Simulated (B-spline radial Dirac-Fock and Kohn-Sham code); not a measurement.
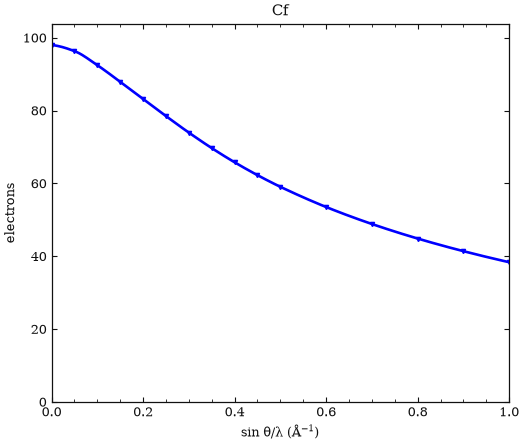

**Figure.** The X-ray form factor f against sin θ/λ. Species: neutral californium ([Rn] 5f9 6d1 7s2), which is not the ground configuration. Method: the spherical Dirac–Fock density (average of configuration) (computed with a B-spline radial code).

What can be read from it?

f starts at 98, the number of electrons, falls to half near sin θ/λ = 0.70 Å⁻¹, and is 59.1 at sin θ/λ = 0.50 Å⁻¹ and 38.4 at sin θ/λ = 1.00 Å⁻¹. The initial fall is set by Σ⟨r²⟩ = 97.9 bohr².
